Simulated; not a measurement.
# Ti4H3: a trial structure relaxed

Aim: relax a trial structure of Ti4H3 and see where it ends, then test the end with a random kick.

Method: DFT PBE, scalar-relativistic, plane waves, PAW.

### Step 1. The starting structure

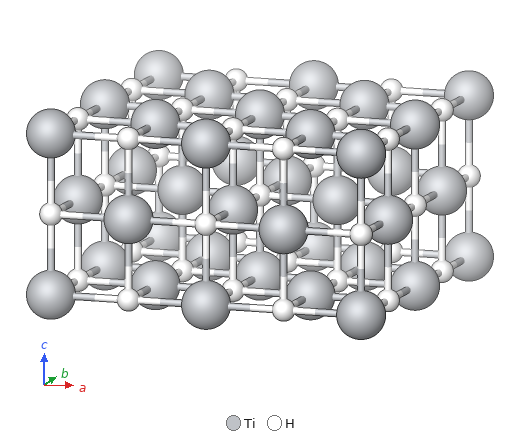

Start, viewed slightly off an axis; titanium light grey, hydrogen white. 2×2×1 cells are drawn. Atoms on the faces are drawn again on the opposite ones.

Coordinates:

```
CELL_PARAMETERS angstrom
4.17665 0.00000 0.00000
0.00000 4.17665 0.00000
0.00000 0.00000 4.17665
ATOMIC_POSITIONS crystal
Ti 0.00000 0.50000 0.50000
Ti 0.50000 0.00000 0.50000
Ti 0.50000 0.50000 0.00000
Ti 0.00000 0.00000 0.00000
H 0.50000 0.00000 0.00000
H 0.00000 0.50000 0.00000
H 0.00000 0.00000 0.50000
```

The start is the relaxed end of an invented cell (made as: random cell by space group and Wyckoff sites (Pm-3m, No. 221)), taken up again for a closer look.

### Step 2. The guess as it stands, on a coarse mesh

input.yaml reads:

```yaml
crystal:
  lattice:
    - [4.1766548, 0.0, 0.0]
    - [0.0, 4.1766548, 0.0]
    - [0.0, 0.0, 4.1766548]
  atoms:
    - { symbol: Ti, position: [0.0, 0.5, 0.5] }
    - { symbol: Ti, position: [0.5, 0.0, 0.5] }
    - { symbol: Ti, position: [0.5, 0.5, 0.0] }
    - { symbol: Ti, position: [0.0, 0.0, 0.0] }
    - { symbol: H, position: [0.5, 0.0, 0.0] }
    - { symbol: H, position: [0.0, 0.5, 0.0] }
    - { symbol: H, position: [0.0, 0.0, 0.5] }
basis:
  ecutwfc: 420
kpoints:
  mp_grid: { grid: [4, 4, 4] }
hamiltonian:
  xc: pbe
scf:
  occupations: { method: gaussian, width: 0.1 }
  lower_state_search: "off"
output:
  forces: true
  stress: true
  eigenvalues: true
```

Launch:

```sh
$ dft run input.yaml --threads 4 --pin off --max-ram 8192MiB --backend cpu --events-out ev --progress --plain --runs-dir out
```

Output, cut to the lines that bear on the results:

```text
Warning: RAYON_NUM_THREADS=4 ignored (pool sized by the plan → 4); use --threads N
[...]
Pseudopotentials: kind: paw
Pseudopotential: Ti, paw, valence charge 12, recommended cutoff 420 eV (normal), Ti.paw
Pseudopotential: H, paw, valence charge 1, recommended cutoff 420 eV (normal), H.paw
Functional definition: PBE
[...]
Crystal: 7 atoms, lattice volume = 72.859 Å³
Basis set: ecut = 420 eV, 1365 PW (Γ), exchange–correlation on 60×60×60 points (8 copies of the dense FFT grid, shifted against one another)
Bands: 33, of which v1, the nominal top of the filled ones, is band 26 counted from 1 (25 counted from 0)
Symmetry: 48 space group operations
Space group: Pm-3m (ITA 221), of the structure as read, at distance tolerance 4.2e-5 Å
[...]
Free energy (F): -10048.049491 eV
[...]
E sigma→0 (E₀):  -10048.016489 eV
Entropy (-TS):   -0.066003 eV (-9.429 meV/atom)
Fermi energy:    13.459280 eV
[...]
--- Forces (eV/Å), atoms counted from 1 ---
  atom   1  Ti     0.00000000    -0.00000000    -0.00000000
  atom   2  Ti     0.00000000    -0.00000000     0.00000000
  atom   3  Ti     0.00000000    -0.00000000     0.00000000
  atom   4  Ti    -0.00000000     0.00000000     0.00000000
  atom   5  H     -0.00000000    -0.00000000     0.00000000
  atom   6  H      0.00000000     0.00000000    -0.00000000
  atom   7  H     -0.00000000     0.00000000    -0.00000000
[...]
--- Stress (GPa, compression-positive) ---
        0.588414       0.000000       0.000000
        0.000000       0.588414       0.000000
        0.000000       0.000000       0.588414
  P = ⅓ Tr σ = 0.5884 GPa (5.884 kbar)
--- Band table (eV; the first three rows and the last of 10) ---
[...]
```

Wall time 0.44 s (4 threads of Arm Neoverse V2, shared host); peak memory 0.34 GiB.

From the probe: pressure 0.6 GPa, largest force 0.00 eV/Å, gap on this mesh none (metal). The relaxation goes to the converged mesh at once.

### Step 3. Spin check on a coarse mesh

input.yaml, as its differences from that of step 2:

```diff
@@ -6,6 +6,6 @@
   atoms:
-    - { symbol: Ti, position: [0.0, 0.5, 0.5] }
-    - { symbol: Ti, position: [0.5, 0.0, 0.5] }
-    - { symbol: Ti, position: [0.5, 0.5, 0.0] }
-    - { symbol: Ti, position: [0.0, 0.0, 0.0] }
+    - { symbol: Ti, position: [0.0, 0.5, 0.5], spin: 1.0 }
+    - { symbol: Ti, position: [0.5, 0.0, 0.5], spin: 1.0 }
+    - { symbol: Ti, position: [0.5, 0.5, 0.0], spin: 1.0 }
+    - { symbol: Ti, position: [0.0, 0.0, 0.0], spin: 1.0 }
     - { symbol: H, position: [0.5, 0.0, 0.0] }
@@ -26 +26,4 @@
   eigenvalues: true
+  populations: true
+magnetization:
+  spin_polarized: true
```

Launch:

```sh
$ dft run input.yaml --threads 4 --pin off --max-ram 8192MiB --backend cpu --events-out ev --progress --plain --runs-dir out
```

Output, cut to the lines that bear on the results:

```text
[...]
SCF converged after 19 iterations
Magnetization: 1.5371 μB (26.2685 up, 24.7315 down)
Absolute magnetization: 1.5494 μB (∫|ρ↑−ρ↓|, with the PAW one-centre terms)
Spin contamination: 0.0034 ħ² per cell (⟨S²⟩ above its minimum at these occupations)
[...]
        0.000000      -0.000000       0.475592
  P = ⅓ Tr σ = 0.4756 GPa (4.756 kbar)
--- Band table (eV; the first three rows and the last of 20) ---
[...]
--- Löwdin populations: 7 sites ---
  site symbol       q [e]    m [muB]
     0     Ti     11.7315     0.3920
     1     Ti     11.7315     0.3920
     2     Ti     11.7315     0.3920
     3     Ti     11.7011     0.2734
     4      H      1.2061    -0.0043
     5      H      1.2061    -0.0043
     6      H      1.2061    -0.0043
  spilling = 0.009534 (of n_electrons = 51.000000)
```

It took 1.8 s on 4 threads of Arm Neoverse V2, shared host; peak memory 0.36 GiB.

Per atom:

| atom | moment in the atom's sphere (μB) | Löwdin electrons |
| --- | --- | --- |
| Ti1 | 0.20 | 11.73 |
| Ti2 | 0.20 | 11.73 |
| Ti3 | 0.20 | 11.73 |
| Ti4 | 0.14 | 11.70 |
| H5 | 0.02 | 1.21 |
| H6 | 0.02 | 1.21 |
| H7 | 0.02 | 1.21 |

The Löwdin counts miss 0.49 of the 51 electrons, which the atomic orbitals do not span, so they are no charges.

The same cell is solved with trial moments on Ti. The largest site moment that stays is 0.20 μB and the cell's total 1.54 μB. The workflow keeps spin only above 0.25 μB on a site, so the next run goes without spin, although a moment survived, so a magnetic state may lie a little lower.

### Step 4. Relaxation on the finer mesh

input.yaml reads:

```yaml
crystal:
  lattice:
    - [4.1766548, 0.0, 0.0]
    - [0.0, 4.1766548, 0.0]
    - [0.0, 0.0, 4.1766548]
  atoms:
    - { symbol: Ti, position: [0.0, 0.5, 0.5] }
    - { symbol: Ti, position: [0.5, 0.0, 0.5] }
    - { symbol: Ti, position: [0.5, 0.5, 0.0] }
    - { symbol: Ti, position: [0.0, 0.0, 0.0] }
    - { symbol: H, position: [0.5, 0.0, 0.0] }
    - { symbol: H, position: [0.0, 0.5, 0.0] }
    - { symbol: H, position: [0.0, 0.0, 0.5] }
basis:
  ecutwfc: 420
kpoints:
  mp_grid: { grid: [10, 10, 10] }
hamiltonian:
  xc: pbe
scf:
  occupations: { method: gaussian, width: 0.1 }
output:
  forces: true
  stress: true
  eigenvalues: true
  write_density: true
  write_potential: true
  elf: true
  volumetric_format: npy
relax:
  adjacent_minimum: "off"
  f_tol: 0.01
  max_steps: 80
  cell: { stress_tol: 0.05 }
```

Launch:

```sh
$ dft run input.yaml --threads 4 --pin off --max-ram 8192MiB --backend cpu --events-out ev --progress --plain --runs-dir out
```

Output, cut to the lines that bear on the results:

```text
Warning: RAYON_NUM_THREADS=4 ignored (pool sized by the plan → 4); use --threads N
[...]
Pseudopotentials: kind: paw
Pseudopotential: Ti, paw, valence charge 12, recommended cutoff 420 eV (normal), Ti.paw
Pseudopotential: H, paw, valence charge 1, recommended cutoff 420 eV (normal), H.paw
Functional definition: PBE
[...]
Crystal: 7 atoms, lattice volume = 72.859 Å³
[...]
  cell:  # Å, volume = 72.8594 Å³
    - [4.1766548, 0.0, 0.0]
    - [0.0, 4.1766548, 0.0]
    - [0.0, 0.0, 4.1766548]
  atoms:
    - { symbol: Ti, position: [0.0, 0.5, 0.5] }
    - { symbol: Ti, position: [0.5, 0.0, 0.5] }
    - { symbol: Ti, position: [0.5, 0.5, 0.0] }
    - { symbol: Ti, position: [0.0, 0.0, 0.0] }
    - { symbol: H, position: [0.5, 0.0, 0.0] }
    - { symbol: H, position: [0.0, 0.5, 0.0] }
    - { symbol: H, position: [0.0, 0.0, 0.5] }
```

Run time: 3.8 s. Hardware: 4 threads of Arm Neoverse V2, shared host; peak memory 0.44 GiB.

Step by step:

| step | E - E(step 1) (eV/cell) | largest force component (eV/Å) | pressure (GPa) | volume (Å³) |
| --- | --- | --- | --- | --- |
| 1 | 0.0000 | 0.0000 | 0.00 | 72.86 |
| 2 | 0.0000 | 0.0000 | 0.00 | 72.86 |

Step 1 is the start. Step 2 repeats the geometry before it on a plane-wave basis chosen anew for that cell, so its energy need not be comparable with the rows above.

|  | before | after | change |
| --- | --- | --- | --- |
| a (Å) | 4.177 | 4.177 | 0.0 % |
| b (Å) | 4.177 | 4.177 | 0.0 % |
| c (Å) | 4.177 | 4.177 | 0.0 % |
| volume (Å³/atom) | 10.41 | 10.41 | 0.0 % |
| shortest distance (Å) | 2.088 | 2.088 | 0.0 % |
| space group (0.01 Å) | Pm-3m | Pm-3m | same |

Forces and stress were held to the start's 48 operations: a distortion of lower symmetry was not tested.

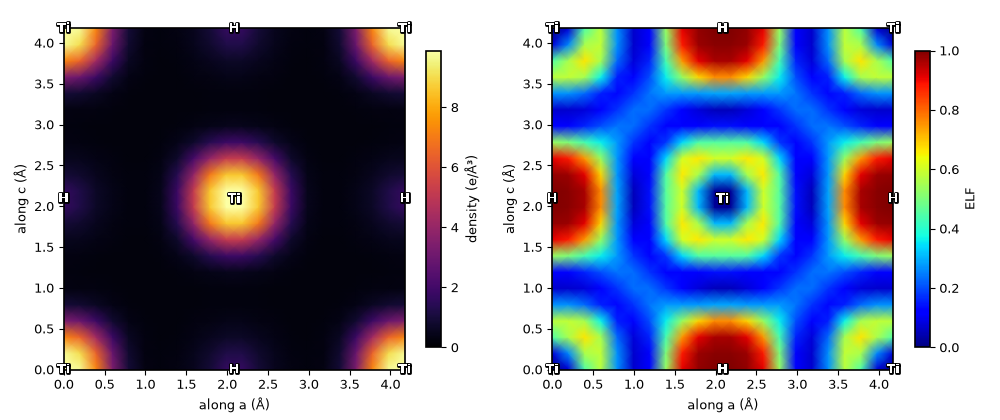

Density (left) and ELF (right) in a lattice plane of the grid's cell (edges 4.18 and 4.18 Å, at 0.000 of the third edge), which holds Ti and H. Only atoms in the plane are labelled. Both are smooth fields of the valence electrons: close to the nuclei they are not physical.

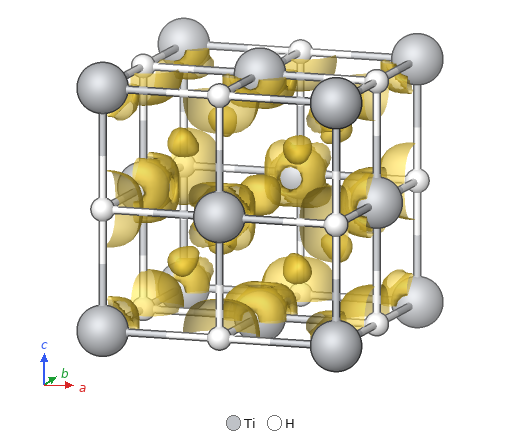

Surface of ELF = 0.62, drawn in one cell.

Maxima of ELF outside the ion cores: 1.00 at H; 0.68 between the atoms, 2.0 Å from Ti.

### Step 5. Variant: symmetry.detect false

input.yaml, as its differences from that of step 4:

```diff
@@ -13,2 +13,3 @@
     - { symbol: H, position: [0.0, 0.0, 0.5] }
+  symmetry: { detect: false }
 basis:
@@ -23,12 +24,3 @@
   forces: true
+  eigenvalues: true
   stress: true
-  eigenvalues: true
-  write_density: true
-  write_potential: true
-  elf: true
-  volumetric_format: npy
-relax:
-  adjacent_minimum: "off"
-  f_tol: 0.01
-  max_steps: 80
-  cell: { stress_tol: 0.05 }
```

Launch:

```sh
$ dft run input.yaml --threads 4 --pin off --max-ram 8192MiB --backend cpu --events-out ev --progress --plain --runs-dir out
```

Output, cut to the lines that bear on the results:

```text
Warning: RAYON_NUM_THREADS=4 ignored (pool sized by the plan → 4); use --threads N
[...]
Pseudopotentials: kind: paw
Pseudopotential: Ti, paw, valence charge 12, recommended cutoff 420 eV (normal), Ti.paw
Pseudopotential: H, paw, valence charge 1, recommended cutoff 420 eV (normal), H.paw
Functional definition: PBE
[...]
Crystal: 7 atoms, lattice volume = 72.859 Å³
[...]
  atom   4  Ti    -0.00000009     0.00000005     0.00000004
  atom   5  H      0.00000002     0.00000000     0.00000000
  atom   6  H     -0.00000002    -0.00000000    -0.00000000
  atom   7  H     -0.00000001     0.00000002     0.00000002
[...]
--- Stress (GPa, compression-positive) ---
       -0.004408      -0.000004       0.000001
       -0.000004      -0.004407       0.000000
        0.000002       0.000000      -0.004407
  P = ⅓ Tr σ = -0.0044 GPa (-0.044 kbar)
--- Band table (eV; the first three rows and the last of 504) ---
[...]
```

Run time: 25 s. Hardware: 4 threads of Arm Neoverse V2, shared host; peak memory 1.1 GiB.

| run | ending | energy change | pressure (GPa) | gap (eV) | force (eV/Å) | cycles | time |
| --- | --- | --- | --- | --- | --- | --- | --- |
| step 4 | converged | 0 | 0.0 | 0.00 | 0.00 | - | 3.8 s |
| variant | converged | 0.0 meV/atom | 0.0 | 0.00 | 0.00 | 6 | 25 s |

With the changed use of symmetry the energy agrees within 0.5 meV/atom.

### Step 6. Reference for the kick test

input.yaml, as its differences from that of step 4:

```diff
@@ -16,3 +16,3 @@
 kpoints:
-  mp_grid: { grid: [10, 10, 10] }
+  mp_grid: { grid: [6, 6, 6] }
 hamiltonian:
@@ -20,3 +20,4 @@
 scf:
-  occupations: { method: gaussian, width: 0.1 }
+  occupations: { method: gaussian, width: 0.2 }
+  lower_state_search: "off"
 output:
@@ -25,10 +26 @@
   eigenvalues: true
-  write_density: true
-  write_potential: true
-  elf: true
-  volumetric_format: npy
-relax:
-  adjacent_minimum: "off"
-  f_tol: 0.01
-  max_steps: 80
-  cell: { stress_tol: 0.05 }
```

Launch:

```sh
$ dft run input.yaml --threads 4 --pin off --max-ram 8192MiB --backend cpu --events-out ev --progress --plain --runs-dir out
```

Output, cut to the lines that bear on the results:

```text
Warning: RAYON_NUM_THREADS=4 ignored (pool sized by the plan → 4); use --threads N
[...]
Pseudopotentials: kind: paw
Pseudopotential: Ti, paw, valence charge 12, recommended cutoff 420 eV (normal), Ti.paw
Pseudopotential: H, paw, valence charge 1, recommended cutoff 420 eV (normal), H.paw
Functional definition: PBE
[...]
Crystal: 7 atoms, lattice volume = 72.859 Å³
[...]
  atom   4  Ti     0.00000000    -0.00000000    -0.00000000
  atom   5  H     -0.00000000    -0.00000000     0.00000000
  atom   6  H      0.00000000     0.00000000    -0.00000000
  atom   7  H      0.00000000     0.00000000     0.00000000
[...]
--- Stress (GPa, compression-positive) ---
        0.215045      -0.000000       0.000000
        0.000000       0.215045       0.000000
        0.000000       0.000000       0.215045
  P = ⅓ Tr σ = 0.2150 GPa (2.150 kbar)
--- Band table (eV; the first three rows and the last of 20) ---
[...]
```

It took 0.65 s on 4 threads of Arm Neoverse V2, shared host; peak memory 0.37 GiB.

The cell holds 7 atoms.

(Part 1 of 4 ends here.)
